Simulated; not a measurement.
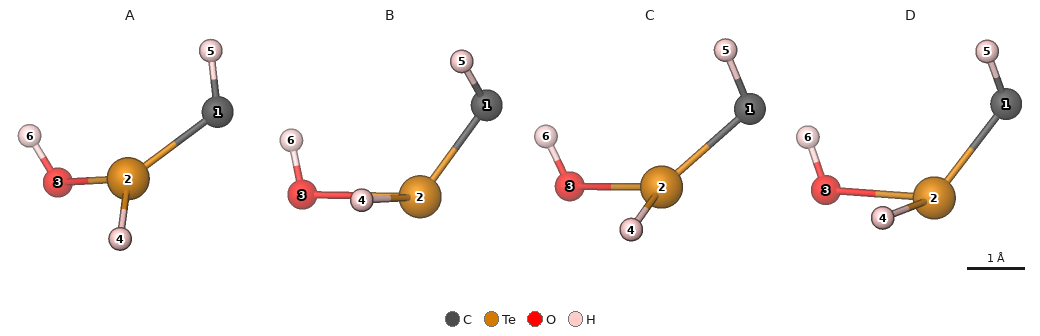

4 geometries from one relaxation of CH3OTe (charge −1), in shuffled order. The picture is a ball-and-stick view, seen from a free direction.

It is one of the separated reactants of a reaction.

Method: RKS PBE-D4/def2-SVPD. (force threshold 0.03 eV/Å; at most 250 steps)

**Put them in the order of the run, from the start to the converged end.**

A, C, D, B. They are steps 0, 2, 4, 9, at +62.1 kcal/mol, +30.4 kcal/mol, +6.88 kcal/mol relative to the last. Over 9 geometry steps the energy falls by 62.1 kcal/mol. The largest force component goes from 2.5 to 0.015 eV/Å. The atom that moves furthest after the best rigid fit is H4 (0.82 Å). By element the largest moves are H 0.82 Å, Te 0.78 Å, O 0.43 Å, C 0.24 Å. Near-neighbour distances that change, for instance: Te2–O3 2.135 → 2.318 Å, Te2–H4 1.690 → 1.764 Å, C1–H5 1.087 → 1.125 Å, O3–H6 0.961 → 0.976 Å. Bond angles that change, for instance: O3–Te2–H4 124.2° → 81.1°, C1–Te2–H4 123.1° → 110.9°, C1–Te2–O3 111.4° → 121.3°.

Time and hardware: the run behind this (6 atoms in its input) took 17 s of wall time on 2 threads of Intel Xeon 6975P-C. Command: `dft run in.yaml --threads 2 --pin off --events-out ev --progress --plain --max-ram 4352MiB`. The host was shared, so the time is rough. The program was a development build.
